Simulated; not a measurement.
## Molecular dynamics of C$_{3}$H$_{9}$B (part 1 of 3)

The run: molecular dynamics of C$_{3}$H$_{9}$B. Method and program: RKS BHLYP-D4/6-31G*.

It belongs to a series of runs on one base structure; here: dynamics from the start. Figures and captions count atoms from 1; the log counts them from 0 in places.

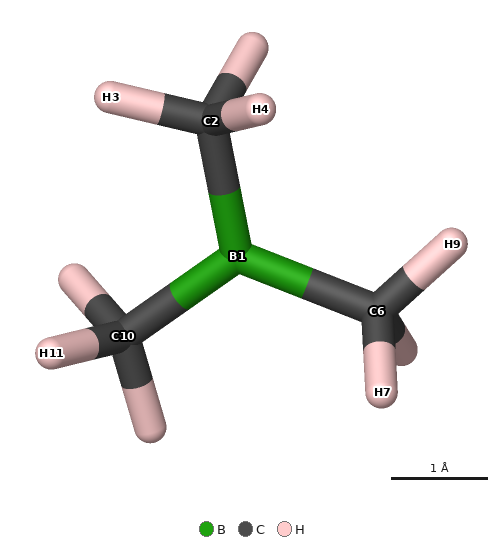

**Figure 1.** The structure as given in the input (stick view, seen at a tilt; atoms are numbered from 1 in the order of the input).

### Summary

| quantity | value |
| --- | --- |
| outcome | finished |
| mean temperature over the second half | 163 K |
| trajectory | 150 steps, 150 fs |
| ensemble | nve |
| temperature in the input | 300.0 K |
| time step | 1.0 fs |
| potential energy (last step) | −3932.2392 eV |
| mean-field energy (last step) | −3932.0186 eV |
| largest force (length of the vector) (last step) | 2.433 eV/Å |
| hardware | 1 thread of Intel Xeon (Granite Rapids), 32 GiB of memory available, shared host |
| wall time | 5.3 min |
| peak memory | 0.17 GiB |

### Notes

So short a trajectory is not equilibrated.

### The input
```yaml
crystal:
  periodic: [false, false, false]
  atoms:
    - { symbol: B, position_ang: [0.001738, -6.0e-06, -0.002719] }
    - { symbol: C, position_ang: [-0.026663, 0.028308, 1.5702] }
    - { symbol: H, position_ang: [-0.996836, -0.174415, 2.018158] }
    - { symbol: H, position_ang: [0.706111, -0.656765, 1.99808] }
    - { symbol: H, position_ang: [0.285163, 1.024129, 1.898799] }
    - { symbol: C, position_ang: [1.377366, 0.039432, -0.764689] }
    - { symbol: H, position_ang: [1.530605, -0.933829, -1.240397] }
    - { symbol: H, position_ang: [1.363612, 0.759438, -1.583466] }
    - { symbol: H, position_ang: [2.245288, 0.236848, -0.139828] }
    - { symbol: C, position_ang: [-1.34809, -0.067688, -0.809223] }
    - { symbol: H, position_ang: [-1.906226, -0.96248, -0.526265] }
    - { symbol: H, position_ang: [-1.990942, 0.769033, -0.527385] }
    - { symbol: H, position_ang: [-1.241125, -0.062106, -1.891266] }
basis:
  gaussian: { orbitals: "6-31G*" }
hamiltonian:
  xc: { name: BHLYP }
  dispersion: d4
md:
  timestep: 1.0
  n_steps: 150
  ensemble: nve
  temperature: 300.0
  initial_velocities: maxwell_boltzmann
  seed: 482969
```

Launched with:
```bash
dft run input.yaml --threads 1 --pin off --max-ram 2048MiB --backend cpu --events-out ev --progress --plain --runs-dir out
```

### Log
```
Engine: dft, x86_64-unknown-linux-gnu
Functional definition: BHLYP
  parameter a = 0.5
  exchange = (1 - a)*b88_x + a*exact_x
  correlation = lyp_c
966 factors; integrals over basis functions are off by at most 4.1e-4 eV
mean field evaluation 1: about -3926.6888 eV, gradient 4.9e1 eV
mean field evaluation 2: about -3929.0926 eV, gradient 3.6e1 eV
mean field evaluation 4: about -3932.2033 eV, gradient 4.2e-1 eV
mean field evaluation 8: about -3932.1981 eV, gradient 2.1e-3 eV
mean field -3932.19813550 eV, -144.5056161399 hartree, gradient 8.4e-5 eV, S^2 0.000000; 0 other end points of the search recorded, 0 dependent functions left out
the calculation of the forces begins
reference -3932.19826445 eV, -144.5056208789 hartree; 16, 16 occupied and 62, 62 virtual orbitals, 966 factors
md step     0: t =     0.00 fs  T =   300.0 K  F+E_penalty+E_count = -3932.41827867 eV  E_kin = 0.426558 eV  conserved = -3931.99172068 eV  (21 SCF iters)
these checks for a lower state are left out or cut short: starts, cluster_reference, orbital_swaps, neighbouring_geometries, increment
966 factors; integrals over basis functions are off by at most 4.1e-4 eV
mean field evaluation 16: about -3932.1288 eV, gradient 2.0e-5 eV
mean field -3932.12876961 eV, -144.5030669905 hartree, gradient 2.0e-5 eV, S^2 0.000000; 0 other end points of the search recorded, 0 dependent functions left out
the calculation of the forces begins
reference -3932.12889864 eV, -144.5030717323 hartree; 16, 16 occupied and 62, 62 virtual orbitals, 966 factors
md step     1: t =     1.00 fs  T =   254.3 K  F+E_penalty+E_count = -3932.34916697 eV  E_kin = 0.361581 eV  conserved = -3931.98758565 eV  (22 SCF iters, 3 dispersion substeps)
[... from here on the SCF iterations and repeated set-up lines of each step are left out, up to the last step ...]
md step     2: t =     2.00 fs  T =   169.7 K  F+E_penalty+E_count = -3932.21787429 eV  E_kin = 0.241255 eV  conserved = -3931.97661960 eV  (23 SCF iters, 3 dispersion substeps)
md step     3: t =     3.00 fs  T =   142.9 K  F+E_penalty+E_count = -3932.17986451 eV  E_kin = 0.203137 eV  conserved = -3931.97672737 eV  (23 SCF iters, 3 dispersion substeps)
md step     4: t =     4.00 fs  T =   176.0 K  F+E_penalty+E_count = -3932.23632780 eV  E_kin = 0.250307 eV  conserved = -3931.98602128 eV  (24 SCF iters, 3 dispersion substeps)
md step     5: t =     5.00 fs  T =   187.3 K  F+E_penalty+E_count = -3932.25496595 eV  E_kin = 0.266369 eV  conserved = -3931.98859723 eV  (24 SCF iters, 3 dispersion substeps)
md step     6: t =     6.00 fs  T =   143.9 K  F+E_penalty+E_count = -3932.18813394 eV  E_kin = 0.204592 eV  conserved = -3931.98354168 eV  (24 SCF iters, 3 dispersion substeps)
md step     7: t =     7.00 fs  T =    90.9 K  F+E_penalty+E_count = -3932.10654421 eV  E_kin = 0.129301 eV  conserved = -3931.97724278 eV  (24 SCF iters, 3 dispersion substeps)
md step     8: t =     8.00 fs  T =    90.3 K  F+E_penalty+E_count = -3932.10426038 eV  E_kin = 0.128348 eV  conserved = -3931.97591242 eV  (23 SCF iters, 3 dispersion substeps)
md step     9: t =     9.00 fs  T =   154.0 K  F+E_penalty+E_count = -3932.20045035 eV  E_kin = 0.218986 eV  conserved = -3931.98146393 eV  (23 SCF iters, 3 dispersion substeps)
md step    10: t =    10.00 fs  T =   226.9 K  F+E_penalty+E_count = -3932.31153151 eV  E_kin = 0.322588 eV  conserved = -3931.98894377 eV  (24 SCF iters, 3 dispersion substeps)
md step    11: t =    11.00 fs  T =   237.3 K  F+E_penalty+E_count = -3932.32775758 eV  E_kin = 0.337368 eV  conserved = -3931.99039004 eV  (24 SCF iters, 3 dispersion substeps)
md step    12: t =    12.00 fs  T =   178.2 K  F+E_penalty+E_count = -3932.23534751 eV  E_kin = 0.253427 eV  conserved = -3931.98192099 eV  (24 SCF iters, 3 dispersion substeps)
md step    13: t =    13.00 fs  T =   130.3 K  F+E_penalty+E_count = -3932.16017873 eV  E_kin = 0.185275 eV  conserved = -3931.97490354 eV  (23 SCF iters, 3 dispersion substeps)
md step    14: t =    14.00 fs  T =   153.1 K  F+E_penalty+E_count = -3932.19896535 eV  E_kin = 0.217630 eV  conserved = -3931.98133499 eV  (24 SCF iters, 3 dispersion substeps)
md step    15: t =    15.00 fs  T =   194.7 K  F+E_penalty+E_count = -3932.26530466 eV  E_kin = 0.276781 eV  conserved = -3931.98852348 eV  (24 SCF iters, 3 dispersion substeps)
md step    16: t =    16.00 fs  T =   185.9 K  F+E_penalty+E_count = -3932.25108164 eV  E_kin = 0.264373 eV  conserved = -3931.98670901 eV  (24 SCF iters, 3 dispersion substeps)
md step    17: t =    17.00 fs  T =   137.2 K  F+E_penalty+E_count = -3932.17530986 eV  E_kin = 0.195124 eV  conserved = -3931.98018538 eV  (23 SCF iters, 3 dispersion substeps)
md step    18: t =    18.00 fs  T =   110.6 K  F+E_penalty+E_count = -3932.13334541 eV  E_kin = 0.157207 eV  conserved = -3931.97613861 eV  (24 SCF iters, 3 dispersion substeps)
md step    19: t =    19.00 fs  T =   145.8 K  F+E_penalty+E_count = -3932.18582669 eV  E_kin = 0.207262 eV  conserved = -3931.97856483 eV  (24 SCF iters, 3 dispersion substeps)
md step    20: t =    20.00 fs  T =   219.0 K  F+E_penalty+E_count = -3932.29649446 eV  E_kin = 0.311328 eV  conserved = -3931.98516696 eV  (24 SCF iters, 3 dispersion substeps)
md step    21: t =    21.00 fs  T =   264.1 K  F+E_penalty+E_count = -3932.36564006 eV  E_kin = 0.375443 eV  conserved = -3931.99019669 eV  (23 SCF iters, 3 dispersion substeps)
md step    22: t =    22.00 fs  T =   234.5 K  F+E_penalty+E_count = -3932.32138333 eV  E_kin = 0.333492 eV  conserved = -3931.98789114 eV  (23 SCF iters, 3 dispersion substeps)
md step    23: t =    23.00 fs  T =   160.4 K  F+E_penalty+E_count = -3932.20652515 eV  E_kin = 0.228009 eV  conserved = -3931.97851579 eV  (24 SCF iters, 3 dispersion substeps)
md step    24: t =    24.00 fs  T =   126.7 K  F+E_penalty+E_count = -3932.15647687 eV  E_kin = 0.180209 eV  conserved = -3931.97626749 eV  (24 SCF iters, 3 dispersion substeps)
md step    25: t =    25.00 fs  T =   152.8 K  F+E_penalty+E_count = -3932.20213016 eV  E_kin = 0.217254 eV  conserved = -3931.98487567 eV  (24 SCF iters, 3 dispersion substeps)
md step    26: t =    26.00 fs  T =   165.8 K  F+E_penalty+E_count = -3932.22436887 eV  E_kin = 0.235771 eV  conserved = -3931.98859746 eV  (24 SCF iters, 3 dispersion substeps)
md step    27: t =    27.00 fs  T =   125.9 K  F+E_penalty+E_count = -3932.16247469 eV  E_kin = 0.178985 eV  conserved = -3931.98349014 eV  (24 SCF iters, 3 dispersion substeps)
md step    28: t =    28.00 fs  T =    76.3 K  F+E_penalty+E_count = -3932.08570353 eV  E_kin = 0.108554 eV  conserved = -3931.97714999 eV  (24 SCF iters, 3 dispersion substeps)
md step    29: t =    29.00 fs  T =    77.9 K  F+E_penalty+E_count = -3932.08717848 eV  E_kin = 0.110734 eV  conserved = -3931.97644402 eV  (24 SCF iters, 3 dispersion substeps)
md step    30: t =    30.00 fs  T =   138.7 K  F+E_penalty+E_count = -3932.17861139 eV  E_kin = 0.197258 eV  conserved = -3931.98135361 eV  (24 SCF iters, 3 dispersion substeps)
md step    31: t =    31.00 fs  T =   210.5 K  F+E_penalty+E_count = -3932.28642437 eV  E_kin = 0.299346 eV  conserved = -3931.98707865 eV  (23 SCF iters, 3 dispersion substeps)
md step    32: t =    32.00 fs  T =   235.5 K  F+E_penalty+E_count = -3932.32386028 eV  E_kin = 0.334874 eV  conserved = -3931.98898588 eV  (24 SCF iters, 3 dispersion substeps)
md step    33: t =    33.00 fs  T =   199.4 K  F+E_penalty+E_count = -3932.26741479 eV  E_kin = 0.283553 eV  conserved = -3931.98386210 eV  (24 SCF iters, 3 dispersion substeps)
md step    34: t =    34.00 fs  T =   155.7 K  F+E_penalty+E_count = -3932.19812741 eV  E_kin = 0.221320 eV  conserved = -3931.97680723 eV  (23 SCF iters, 3 dispersion substeps)
md step    35: t =    35.00 fs  T =   163.9 K  F+E_penalty+E_count = -3932.21336620 eV  E_kin = 0.233006 eV  conserved = -3931.98035976 eV  (23 SCF iters, 3 dispersion substeps)
md step    36: t =    36.00 fs  T =   194.6 K  F+E_penalty+E_count = -3932.26465976 eV  E_kin = 0.276655 eV  conserved = -3931.98800508 eV  (23 SCF iters, 3 dispersion substeps)
md step    37: t =    37.00 fs  T =   180.8 K  F+E_penalty+E_count = -3932.24373782 eV  E_kin = 0.257021 eV  conserved = -3931.98671635 eV  (23 SCF iters, 3 dispersion substeps)
md step    38: t =    38.00 fs  T =   128.2 K  F+E_penalty+E_count = -3932.16227120 eV  E_kin = 0.182322 eV  conserved = -3931.97994908 eV  (24 SCF iters, 3 dispersion substeps)
md step    39: t =    39.00 fs  T =    98.0 K  F+E_penalty+E_count = -3932.11601529 eV  E_kin = 0.139377 eV  conserved = -3931.97663796 eV  (23 SCF iters, 3 dispersion substeps)
md step    40: t =    40.00 fs  T =   123.9 K  F+E_penalty+E_count = -3932.15533509 eV  E_kin = 0.176105 eV  conserved = -3931.97923010 eV  (23 SCF iters, 3 dispersion substeps)
md step    41: t =    41.00 fs  T =   182.1 K  F+E_penalty+E_count = -3932.24298310 eV  E_kin = 0.258911 eV  conserved = -3931.98407251 eV  (23 SCF iters, 3 dispersion substeps)
md step    42: t =    42.00 fs  T =   222.8 K  F+E_penalty+E_count = -3932.30445738 eV  E_kin = 0.316797 eV  conserved = -3931.98766083 eV  (24 SCF iters, 3 dispersion substeps)
md step    43: t =    43.00 fs  T =   211.2 K  F+E_penalty+E_count = -3932.28727309 eV  E_kin = 0.300330 eV  conserved = -3931.98694308 eV  (24 SCF iters, 3 dispersion substeps)
md step    44: t =    44.00 fs  T =   162.2 K  F+E_penalty+E_count = -3932.21099061 eV  E_kin = 0.230675 eV  conserved = -3931.98031594 eV  (24 SCF iters, 3 dispersion substeps)
md step    45: t =    45.00 fs  T =   139.3 K  F+E_penalty+E_count = -3932.17513504 eV  E_kin = 0.198080 eV  conserved = -3931.97705542 eV  (23 SCF iters, 3 dispersion substeps)
md step    46: t =    46.00 fs  T =   167.1 K  F+E_penalty+E_count = -3932.22207150 eV  E_kin = 0.237572 eV  conserved = -3931.98449982 eV  (24 SCF iters, 3 dispersion substeps)
md step    47: t =    47.00 fs  T =   184.1 K  F+E_penalty+E_count = -3932.25047122 eV  E_kin = 0.261798 eV  conserved = -3931.98867344 eV  (24 SCF iters, 3 dispersion substeps)
md step    48: t =    48.00 fs  T =   150.2 K  F+E_penalty+E_count = -3932.19692406 eV  E_kin = 0.213571 eV  conserved = -3931.98335340 eV  (24 SCF iters, 3 dispersion substeps)
md step    49: t =    49.00 fs  T =   108.1 K  F+E_penalty+E_count = -3932.13133101 eV  E_kin = 0.153693 eV  conserved = -3931.97763846 eV  (24 SCF iters, 3 dispersion substeps)
md step    50: t =    50.00 fs  T =   111.6 K  F+E_penalty+E_count = -3932.13663706 eV  E_kin = 0.158671 eV  conserved = -3931.97796585 eV  (23 SCF iters, 3 dispersion substeps)
md step    51: t =    51.00 fs  T =   160.8 K  F+E_penalty+E_count = -3932.21067510 eV  E_kin = 0.228647 eV  conserved = -3931.98202779 eV  (24 SCF iters, 3 dispersion substeps)
md step    52: t =    52.00 fs  T =   215.4 K  F+E_penalty+E_count = -3932.29203141 eV  E_kin = 0.306238 eV  conserved = -3931.98579351 eV  (24 SCF iters, 3 dispersion substeps)
md step    53: t =    53.00 fs  T =   235.5 K  F+E_penalty+E_count = -3932.32201557 eV  E_kin = 0.334891 eV  conserved = -3931.98712446 eV  (24 SCF iters, 3 dispersion substeps)
md step    54: t =    54.00 fs  T =   211.2 K  F+E_penalty+E_count = -3932.28430674 eV  E_kin = 0.300327 eV  conserved = -3931.98398021 eV  (24 SCF iters, 3 dispersion substeps)
md step    55: t =    55.00 fs  T =   177.6 K  F+E_penalty+E_count = -3932.23125257 eV  E_kin = 0.252584 eV  conserved = -3931.97866811 eV  (24 SCF iters, 3 dispersion substeps)
md step    56: t =    56.00 fs  T =   179.6 K  F+E_penalty+E_count = -3932.23626418 eV  E_kin = 0.255299 eV  conserved = -3931.98096558 eV  (24 SCF iters, 3 dispersion substeps)
md step    57: t =    57.00 fs  T =   196.2 K  F+E_penalty+E_count = -3932.26648261 eV  E_kin = 0.278983 eV  conserved = -3931.98749944 eV  (23 SCF iters, 3 dispersion substeps)
md step    58: t =    58.00 fs  T =   173.3 K  F+E_penalty+E_count = -3932.23237646 eV  E_kin = 0.246444 eV  conserved = -3931.98593245 eV  (23 SCF iters, 3 dispersion substeps)
md step    59: t =    59.00 fs  T =   120.3 K  F+E_penalty+E_count = -3932.15075381 eV  E_kin = 0.171037 eV  conserved = -3931.97971637 eV  (23 SCF iters, 3 dispersion substeps)
md step    60: t =    60.00 fs  T =    91.7 K  F+E_penalty+E_count = -3932.10803995 eV  E_kin = 0.130367 eV  conserved = -3931.97767339 eV  (23 SCF iters, 3 dispersion substeps)
md step    61: t =    61.00 fs  T =   110.3 K  F+E_penalty+E_count = -3932.13682173 eV  E_kin = 0.156765 eV  conserved = -3931.98005668 eV  (23 SCF iters, 3 dispersion substeps)
md step    62: t =    62.00 fs  T =   154.5 K  F+E_penalty+E_count = -3932.20288795 eV  E_kin = 0.219742 eV  conserved = -3931.98314634 eV  (23 SCF iters, 3 dispersion substeps)
md step    63: t =    63.00 fs  T =   190.9 K  F+E_penalty+E_count = -3932.25692781 eV  E_kin = 0.271371 eV  conserved = -3931.98555684 eV  (24 SCF iters, 3 dispersion substeps)
md step    64: t =    64.00 fs  T =   194.8 K  F+E_penalty+E_count = -3932.26284645 eV  E_kin = 0.276975 eV  conserved = -3931.98587101 eV  (24 SCF iters, 3 dispersion substeps)
md step    65: t =    65.00 fs  T =   169.9 K  F+E_penalty+E_count = -3932.22341238 eV  E_kin = 0.241638 eV  conserved = -3931.98177428 eV  (24 SCF iters, 3 dispersion substeps)
md step    66: t =    66.00 fs  T =   157.6 K  F+E_penalty+E_count = -3932.20269588 eV  E_kin = 0.224099 eV  conserved = -3931.97859681 eV  (23 SCF iters, 3 dispersion substeps)
md step    67: t =    67.00 fs  T =   180.9 K  F+E_penalty+E_count = -3932.24141536 eV  E_kin = 0.257242 eV  conserved = -3931.98417291 eV  (22 SCF iters, 3 dispersion substeps)
```
